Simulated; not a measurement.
# Geometry relaxation of AlH₃ClO₃

- system: AlH₃ClO₃, multiplicity 2
- method: UKS B3LYP-D4/6-31G*

The input holds or restrains some coordinates. It belongs to a series of runs on one base structure; here: pulled along the bonds that form and break, towards end B. Figures and captions count atoms from 1; the log counts them from 0 in places.

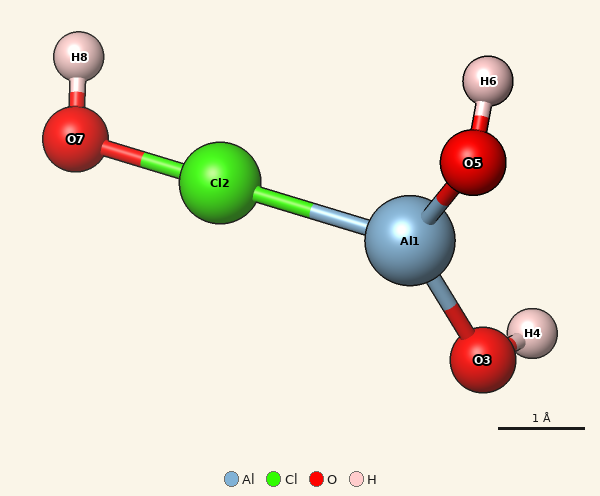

Figure 1. The structure as given in the input (ball-and-stick view, seen at a tilt; atoms are numbered from 1 in the order of the input). Sticks mark near contacts. Bond lengths as drawn: Al–Cl 2.48 Å, Al–O 1.78 Å, Cl–O 1.89 Å and H–O 1.01 Å.

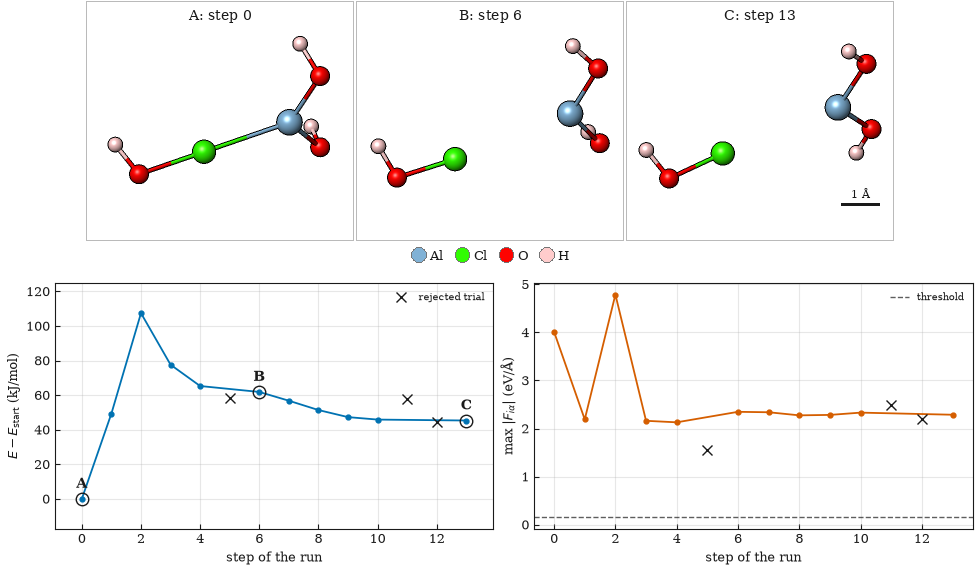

Figure 2. Frames of the restrained relaxation (ball-and-stick view, seen at a tilt) above the curves, on which the letters mark them (the first geometry is step 0 here and step 1 in the log).

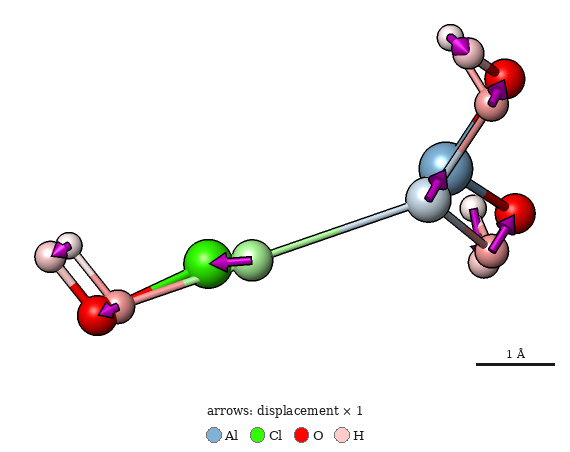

Figure 3. Start (faint) and end (solid) with the displacements as pink arrows, at true length (ball-and-stick view, seen at a tilt). The two geometries are laid on each other by the best rigid fit. The energy rises by 45.3 kJ/mol in 13 geometry steps. The largest force component goes from 4 to 2.3 eV/Å. The line search rejected the trial steps at points 5, 11, 12 (counted from 0) and went back. H4 moves most after the best rigid fit: 0.71 Å. Largest moves by element: H 0.71 Å, O 0.60 Å, Cl 0.57 Å, Al 0.54 Å. Among the contacts that change: Al1–Cl2 2.480 → 3.424 Å, Cl2–O7 1.890 → 1.664 Å, Al1–O3 1.780 → 1.716 Å, O3–H4 1.010 → 0.965 Å. Bonds break: Al1–Cl2 (2.48 → 3.42 Å). Among the angles that change: Al1–O3–H4 109.5° → 119.9°, Al1–O5–H6 109.5° → 119.3°, Cl2–O7–H8 109.5° → 104.7°. (Atoms are counted from 1 in the order of the input.)

These pictures come from the run below.

**The input**
```yaml
crystal:
  periodic: [false, false, false]
  atoms:
    - { symbol: Al, position_ang: [0.0, 0.0, 0.0] }
    - { symbol: Cl, position_ang: [0.0, 0.0, 2.48] }
    - { symbol: O, position_ang: [1.5415, 0.0, -0.89] }
    - { symbol: H, position_ang: [1.8414, -0.9519, -1.0449] }
    - { symbol: O, position_ang: [-1.5415, 0.0, -0.89] }
    - { symbol: H, position_ang: [-2.0512, -0.8467, -0.6815] }
    - { symbol: O, position_ang: [0.0, 0.0, 4.37] }
    - { symbol: H, position_ang: [-0.5144, -0.8011, 4.7071] }
magnetization:
  spin_polarized: true
  initial_magnetization: 1
basis:
  gaussian: { orbitals: "6-31G*" }
hamiltonian:
  xc: b3lyp
  dispersion: d4
relax:
  f_tol: 0.15
  max_steps: 25
  restrain:
    - { distance: [1, 6], at: 1.59, k: 30.0 }
    - { distance: [0, 1], at: 3.43, k: 30.0 }
```

Command:
```bash
dft run input.yaml --threads 2 --pin off --max-ram 3072MiB --backend cpu --events-out ev --progress --plain --runs-dir out
```

**What the program printed**
```
The last accepted step is kept in [file] (removed where the run ends without a failure and the disk answers)
Engine: dft, x86_64-unknown-linux-gnu
Functional definition: B3LYP
  parameter a0 = 0.2
  parameter ax = 0.72
  parameter ac = 0.81
  exchange = (1 - a0 - ax)*slater_x + ax*b88_x + a0*exact_x
  correlation = (1 - ac)*vwn_rpa_c + ac*lyp_c
868 factors; integrals over basis functions are off by at most 4.2e-4 eV
mean field evaluation 1: about -25295.2788 eV, gradient 6.1e1 eV
mean field evaluation 2: about -25183.4416 eV, gradient 1.5e2 eV
mean field evaluation 4: about -25308.1447 eV, gradient 1.2e1 eV
mean field evaluation 8: about -25309.1599 eV, gradient 8.2e-1 eV
mean field evaluation 16: about -25309.1832 eV, gradient 9.3e-4 eV
mean field -25309.18322931 eV, -930.0953284967 hartree, gradient 2.7e-5 eV, S^2 0.763177; 2 other end points of the search recorded, 0 dependent functions left out
the calculation of the forces begins
reference -25309.18349140 eV, -930.0953381283 hartree; 29, 28 occupied and 60, 61 virtual orbitals, 868 factors
relax step   1: F+E_penalty+E_count = -25309.40050012 eV  Δ(F+E_penalty+E_count) = +0.000e0 eV  max|allowed force component| = 4.010e0 eV/Å  E_restraint = 14.88750000 eV  max|allowed force component, restraints' pulls added| = 3.349e1 eV/Å  Δτ_max = 0.0000 Å  (49 SCF iters, accepted)
  distance Cl 1 - O 6 = 1.8900 Å
  distance Al 0 - Cl 1 = 2.4800 Å
these checks for a lower state are left out or cut short: starts, cluster_reference, orbital_swaps, neighbouring_geometries, increment
868 factors; integrals over basis functions are off by at most 4.0e-4 eV
mean field evaluation 32: about -25307.7031 eV, gradient 7.8e0 eV
mean field -25308.66868193 eV, -930.0764192292 hartree, gradient 1.4e-5 eV, S^2 0.758202; 0 other end points of the search recorded, 0 dependent functions left out
[... from here on the field's lines of each further geometry are left out, up to the last ...]
relax step   2: F+E_penalty+E_count = -25308.88922440 eV  Δ(F+E_penalty+E_count) = +5.113e-1 eV  max|allowed force component| = 2.189e0 eV/Å  E_restraint = 5.09105509 eV  max|allowed force component, restraints' pulls added| = 1.930e1 eV/Å  Δτ_max = 0.1944 Å  (40 SCF iters, accepted)
relax step   3: F+E_penalty+E_count = -25308.28747922 eV  Δ(F+E_penalty+E_count) = +6.017e-1 eV  max|allowed force component| = 4.786e0 eV/Å  E_restraint = 0.55563187 eV  max|allowed force component, restraints' pulls added| = 4.100e0 eV/Å  Δτ_max = 0.1948 Å  (39 SCF iters, accepted)
relax step   4: F+E_penalty+E_count = -25308.59652619 eV  Δ(F+E_penalty+E_count) = -3.090e-1 eV  max|allowed force component| = 2.160e0 eV/Å  E_restraint = 0.09986187 eV  max|allowed force component, restraints' pulls added| = 1.183e0 eV/Å  Δτ_max = 0.1853 Å  (35 SCF iters, accepted)
relax step   5: F+E_penalty+E_count = -25308.72419118 eV  Δ(F+E_penalty+E_count) = -1.277e-1 eV  max|allowed force component| = 2.129e0 eV/Å  E_restraint = 0.09472841 eV  max|allowed force component, restraints' pulls added| = 5.450e-1 eV/Å  Δτ_max = 0.2000 Å  (36 SCF iters, accepted)
relax step   6: F+E_penalty+E_count = -25308.79654294 eV  Δ(F+E_penalty+E_count) = -7.235e-2 eV  max|allowed force component| = 1.545e0 eV/Å  E_restraint = 0.16831398 eV  max|allowed force component, restraints' pulls added| = 1.990e0 eV/Å  Δτ_max = 0.1939 Å  (40 SCF iters, rejected (line search))
relax step   7: F+E_penalty+E_count = -25308.75969456 eV  Δ(F+E_penalty+E_count) = -3.550e-2 eV  max|allowed force component| = 2.347e0 eV/Å  E_restraint = 0.07780353 eV  max|allowed force component, restraints' pulls added| = 5.364e-1 eV/Å  Δτ_max = 0.0944 Å  (35 SCF iters, accepted)
relax step   8: F+E_penalty+E_count = -25308.81229333 eV  Δ(F+E_penalty+E_count) = -5.260e-2 eV  max|allowed force component| = 2.338e0 eV/Å  E_restraint = 0.07749323 eV  max|allowed force component, restraints' pulls added| = 3.823e-1 eV/Å  Δτ_max = 0.1000 Å  (35 SCF iters, accepted)
relax step   9: F+E_penalty+E_count = -25308.86812780 eV  Δ(F+E_penalty+E_count) = -5.583e-2 eV  max|allowed force component| = 2.274e0 eV/Å  E_restraint = 0.08030040 eV  max|allowed force component, restraints' pulls added| = 3.502e-1 eV/Å  Δτ_max = 0.1500 Å  (33 SCF iters, accepted)
relax step  10: F+E_penalty+E_count = -25308.91057282 eV  Δ(F+E_penalty+E_count) = -4.245e-2 eV  max|allowed force component| = 2.283e0 eV/Å  E_restraint = 0.07750657 eV  max|allowed force component, restraints' pulls added| = 1.848e-1 eV/Å  Δτ_max = 0.2000 Å  (35 SCF iters, accepted)
relax step  11: F+E_penalty+E_count = -25308.92532371 eV  Δ(F+E_penalty+E_count) = -1.475e-2 eV  max|allowed force component| = 2.330e0 eV/Å  E_restraint = 0.07753430 eV  max|allowed force component, restraints' pulls added| = 5.035e-2 eV/Å  Δτ_max = 0.1490 Å  (35 SCF iters, accepted)
relax step  12: F+E_penalty+E_count = -25308.80218594 eV  Δ(F+E_penalty+E_count) = +1.231e-1 eV  max|allowed force component| = 2.492e0 eV/Å  E_restraint = 0.09443160 eV  max|allowed force component, restraints' pulls added| = 2.492e0 eV/Å  Δτ_max = 0.1919 Å  (36 SCF iters, rejected (line search))
relax step  13: F+E_penalty+E_count = -25308.93792273 eV  Δ(F+E_penalty+E_count) = -1.260e-2 eV  max|allowed force component| = 2.206e0 eV/Å  E_restraint = 0.09014194 eV  max|allowed force component, restraints' pulls added| = 2.660e-1 eV/Å  Δτ_max = 0.0796 Å  (35 SCF iters, rejected (line search))
the calculation of the forces begins
reference -25308.72878731 eV, -930.0786280610 hartree; 29, 28 occupied and 60, 61 virtual orbitals, 868 factors
relax step  14: F+E_penalty+E_count = -25308.93090440 eV  Δ(F+E_penalty+E_count) = -5.581e-3 eV  max|allowed force component| = 2.286e0 eV/Å  E_restraint = 0.08197060 eV  max|allowed force component, restraints' pulls added| = 8.567e-2 eV/Å  Δτ_max = 0.0392 Å  (34 SCF iters, accepted)
  distance Cl 1 - O 6 = 1.6637 Å
  distance Al 0 - Cl 1 = 3.4241 Å
868 factors; integrals over basis functions are off by at most 5.9e-4 eV
mean field evaluation 128: about -25308.1678 eV, gradient 1.0e1 eV
mean field -25308.72851759 eV, -930.0786181492 hartree, gradient 2.7e-5 eV, S^2 0.752211; 1 other end points of the search recorded, 0 dependent functions left out
the calculation of the forces begins
reference -25308.72878731 eV, -930.0786280610 hartree; 29, 28 occupied and 60, 61 virtual orbitals, 868 factors
Total energy: -25308.93117411 eV, -930.0860656389 hartree
Atom 0 at    -0.017156    -0.355245    -0.403016 Å, force     0.024076     0.008956     0.135434 eV/Å
Atom 1 at     0.018247    -0.192320     3.016986 Å, force     0.009263    -0.260424    -2.286416 eV/Å
Atom 2 at     1.400168    -0.343469    -1.370767 Å, force    -0.057210    -0.012447     0.009850 eV/Å
Atom 3 at     2.268830    -0.399435    -0.953187 Å, force     0.019628     0.008352     0.016301 eV/Å
Atom 4 at    -1.528115    -0.307452    -1.215262 Å, force     0.015911    -0.001804     0.013260 eV/Å
Atom 5 at    -2.343619    -0.291998    -0.697603 Å, force    -0.003571     0.003478    -0.006353 eV/Å
Atom 6 at     0.011062     0.011829     4.668083 Å, force     0.003314     0.275684     2.108153 eV/Å
Atom 7 at    -0.533617    -0.721610     5.005466 Å, force    -0.011411    -0.021795     0.009771 eV/Å
Dipole moment:    -0.168217    -0.302952     0.476775 e Å
```

**Trajectory as extended XYZ (Å, eV, eV/Å), 13 of the 14 frames kept, from step=1 to step=14**
```
8
Properties=species:S:1:pos:R:3:forces:R:3 step=1 energy=-25309.40050
Al    0.0000    0.0000    0.0000    0.0197   0.0528  -0.1051
Cl    0.0000    0.0000    2.4800   -0.0362  -0.0827  -4.0099
O     1.5415    0.0000   -0.8900   -0.8300  -1.6505   0.6568
H     1.8414   -0.9519   -1.0449   -0.3204   1.6397   0.1806
O    -1.5415    0.0000   -0.8900    0.5029  -1.6117   1.1856
H    -2.0512   -0.8467   -0.6815    0.5921   1.5327  -0.3423
O     0.0000    0.0000    4.3700   -0.4962  -0.7879   3.2483
H    -0.5144   -0.8011    4.7071    0.5680   0.9077  -0.8140
8
Properties=species:S:1:pos:R:3:forces:R:3 step=2 energy=-25308.88922
Al   -0.0010    0.0008   -0.1944   -0.0279   0.2089   0.8628
Cl    0.0004    0.0002    2.6739   -0.0878  -0.1452  -2.1894
O     1.5634   -0.0081   -0.9106   -0.0873  -0.8637  -0.1832
H     1.8444   -0.9448   -1.0462    0.1048   0.7576  -0.0294
O    -1.5664   -0.0082   -0.9114   -0.1259  -0.9250   0.0618
H    -2.0509   -0.8389   -0.6818    0.1385   0.8301  -0.2028
O    -0.0001   -0.0005    4.4185   -0.2421  -0.3857   2.1785
H    -0.5140   -0.8001    4.7027    0.3278   0.5229  -0.4982
8
Properties=species:S:1:pos:R:3:forces:R:3 step=3 energy=-25308.28748
Al   -0.0028    0.0106   -0.3692   -0.0951   0.2709   1.6662
Cl   -0.0024   -0.0048    2.8686    0.1047   0.1671  -4.7860
O     1.5809   -0.0171   -0.9411    0.6371  -0.1529  -0.6956
H     1.8568   -0.9411   -1.0512    0.4067  -0.0164  -0.1455
O    -1.5877   -0.0195   -0.9418   -0.7233  -0.2701  -0.7276
H    -2.0567   -0.8304   -0.6836   -0.2213   0.1694  -0.0244
O    -0.0001   -0.0004    4.4684   -0.1943  -0.3092   4.3865
H    -0.5122   -0.7970    4.7007    0.0855   0.1413   0.3265
8
Properties=species:S:1:pos:R:3:forces:R:3 step=4 energy=-25308.59653
Al    0.0003    0.0544   -0.4722   -0.0679   0.1524   0.9957
Cl   -0.0202   -0.0156    2.9502   -0.0493   0.0371  -2.1603
O     1.6024   -0.0145   -1.0772    0.0362  -0.4975  -0.3314
H     1.9319   -0.9362   -1.0890    0.1222   0.3923  -0.1032
O    -1.5849   -0.0833   -1.1158   -0.7186  -1.1834   0.2817
H    -2.1251   -0.7823   -0.6403    0.6303   1.1223  -0.6670
O     0.0154   -0.0333    4.6210    0.0816   0.0183   1.9960
H    -0.5438   -0.7888    4.8740   -0.0345  -0.0415  -0.0115
8
Properties=species:S:1:pos:R:3:forces:R:3 step=5 energy=-25308.72419
Al    0.0018   -0.1271   -0.3881    0.0813   0.0896   0.5666
Cl    0.0061    0.0636    3.0322   -0.0363   0.0360  -2.1286
O     1.5488   -0.0070   -1.1256    0.0115  -0.3498  -0.1886
H     1.9876   -0.8741   -1.2124    0.0709   0.3326  -0.0347
O    -1.5377   -0.1037   -1.1508   -0.3467  -0.5450   0.1151
H    -2.1632   -0.7129   -0.6998    0.1890   0.5212  -0.3060
O     0.0240   -0.0554    4.6972    0.0371  -0.0820   1.9876
H    -0.5916   -0.7831    4.8980   -0.0069  -0.0026  -0.0113
8
Properties=species:S:1:pos:R:3:forces:R:3 step=6 energy=-25308.79654 accepted=F
Al    0.0107   -0.2560   -0.3455    0.3246   0.1837  -0.5538
Cl    0.0644   -0.1179    3.0676    0.1206  -0.0932  -1.5453
O     1.4839    0.0050   -1.2531    0.2039  -1.1799   0.3712
H     2.0895   -0.7859   -1.2621   -0.6211   1.0644   0.0201
O    -1.4865   -0.1799   -1.2286   -0.7454  -0.6708   1.2323
H    -2.2318   -0.5525   -0.6725    0.8584   0.6275  -0.8886
O    -0.0763    0.0513    4.7483   -0.4749  -0.5063   1.3724
H    -0.5781   -0.7639    4.9967    0.3340   0.5748  -0.0082
8
Properties=species:S:1:pos:R:3:forces:R:3 step=7 energy=-25308.75970
Al    0.0058   -0.1563   -0.3758   -0.0179   0.0736   0.2087
Cl   -0.0016    0.0240    3.0446   -0.0041   0.0345  -2.3471
O     1.5247   -0.0083   -1.1744    0.0464  -0.4487  -0.0494
H     2.0341   -0.8419   -1.2008   -0.0434   0.4265  -0.0267
O    -1.5138   -0.1640   -1.1977   -0.4037  -0.5364   0.5192
H    -2.2045   -0.6332   -0.6703    0.4222   0.5254  -0.5040
O     0.0156   -0.0407    4.7050   -0.0477  -0.1323   2.1501
H    -0.5845   -0.7792    4.9201    0.0482   0.0573   0.0491
8
Properties=species:S:1:pos:R:3:forces:R:3 step=9 energy=-25308.86813
Al    0.0068   -0.3404   -0.3975    0.0519   0.0219   0.1379
Cl    0.0023   -0.1638    3.0229    0.0347  -0.2780  -2.2737
O     1.4571   -0.0581   -1.2800    0.1334  -0.3502   0.0347
H     2.1949   -0.6741   -1.1203   -0.1773   0.3245  -0.0297
O    -1.5143   -0.2185   -1.1896   -0.0532  -0.0538   0.1192
H    -2.2930   -0.4483   -0.6591    0.0431   0.0870  -0.1050
O    -0.0182    0.0233    4.6751   -0.0506   0.2257   2.1135
H    -0.5597   -0.7198    4.9992    0.0181   0.0229   0.0031
8
Properties=species:S:1:pos:R:3:forces:R:3 step=10 energy=-25308.91057
Al    0.0007   -0.4154   -0.4078    0.0103   0.0241   0.1127
Cl    0.0456   -0.2573    3.0130    0.0952  -0.4088  -2.2830
O     1.4141   -0.1720   -1.3559    0.1481  -0.1848   0.1191
H     2.2545   -0.5172   -1.0116   -0.1759   0.1580  -0.0894
O    -1.5228   -0.2515   -1.1824    0.0788   0.0084  -0.0040
H    -2.3283   -0.3419   -0.6585   -0.0553   0.0085   0.0224
O    -0.0389    0.0503    4.6438   -0.1031   0.3967   2.1201
H    -0.5491   -0.6946    5.0102    0.0018  -0.0021   0.0021
8
Properties=species:S:1:pos:R:3:forces:R:3 step=11 energy=-25308.92532
Al   -0.0159   -0.3770   -0.4050    0.0350   0.0048   0.1676
Cl    0.0322   -0.2290    3.0163    0.0425  -0.3255  -2.3304
O     1.4010   -0.3197   -1.3703   -0.0259  -0.0166  -0.0061
H     2.2713   -0.4055   -0.9604   -0.0063   0.0118   0.0123
O    -1.5287   -0.2929   -1.2090    0.0023   0.0005  -0.0033
H    -2.3431   -0.2946   -0.6895   -0.0017   0.0029  -0.0046
O    -0.0053    0.0281    4.6575   -0.0478   0.3241   2.1557
H    -0.5355   -0.7090    5.0110    0.0020  -0.0021   0.0089
8
Properties=species:S:1:pos:R:3:forces:R:3 step=12 energy=-25308.80219 accepted=F
Al   -0.0295   -0.2917   -0.3993    0.1923  -0.0916  -0.3106
Cl    0.0034   -0.1585    3.0223   -0.0296  -0.1348  -2.1230
O     1.3867   -0.5104   -1.3866    2.1896   0.7542   1.6421
H     2.2867   -0.2804   -0.9127   -2.4919  -0.6826  -1.3241
O    -1.5343   -0.3658   -1.2393   -0.3321   0.0925   0.4689
H    -2.3551   -0.2386   -0.7233    0.4353  -0.0810  -0.3101
O     0.0446   -0.0154    4.6848   -0.0085   0.0940   1.9628
H    -0.5267   -0.7390    5.0049    0.0449   0.0492  -0.0060
8
Properties=species:S:1:pos:R:3:forces:R:3 step=13 energy=-25308.93792 accepted=F
Al   -0.0162   -0.3571   -0.4032    0.0181   0.0268   0.1315
Cl   -0.0058   -0.1590    3.0160   -0.0288  -0.1986  -2.2056
O     1.4013   -0.3457   -1.3708   -0.0761  -0.0157   0.0104
H     2.2698   -0.4004   -0.9535    0.0354   0.0074   0.0233
O    -1.5270   -0.3100   -1.2160    0.0372  -0.0067   0.0008
H    -2.3420   -0.2953   -0.6985   -0.0244   0.0041   0.0053
O     0.0359   -0.0073    4.6759   -0.0073   0.1305   2.0443
H    -0.5403   -0.7249    5.0007    0.0458   0.0522  -0.0099
8
Properties=species:S:1:pos:R:3:forces:R:3 step=14 energy=-25308.93090
Al   -0.0172   -0.3552   -0.4030    0.0241   0.0090   0.1354
Cl    0.0182   -0.1923    3.0170    0.0093  -0.2604  -2.2864
O     1.4002   -0.3435   -1.3708   -0.0572  -0.0124   0.0098
H     2.2688   -0.3994   -0.9532    0.0196   0.0084   0.0163
O    -1.5281   -0.3075   -1.2153    0.0159  -0.0018   0.0133
H    -2.3436   -0.2920   -0.6976   -0.0036   0.0035  -0.0064
O     0.0111    0.0118    4.6681    0.0033   0.2757   2.1082
H    -0.5336   -0.7216    5.0055   -0.0114  -0.0218   0.0098
```

**Summary**

| quantity | value |
| --- | --- |
| outcome | converged under the restraints of the input |
| total energy | −25308.9312 eV |
| mean-field energy | −25308.7288 eV |
| ⟨S²⟩ | 0.752 |
| largest force (length of the vector) at the end, held atoms and coordinates included | 2.301 eV/Å |
| hardware | 2 threads of Intel Xeon (Granite Rapids), 32 GiB of memory available, shared host |
| wall time | 27 s (CPU time 51 s) |
| peak memory | 0.27 GiB |
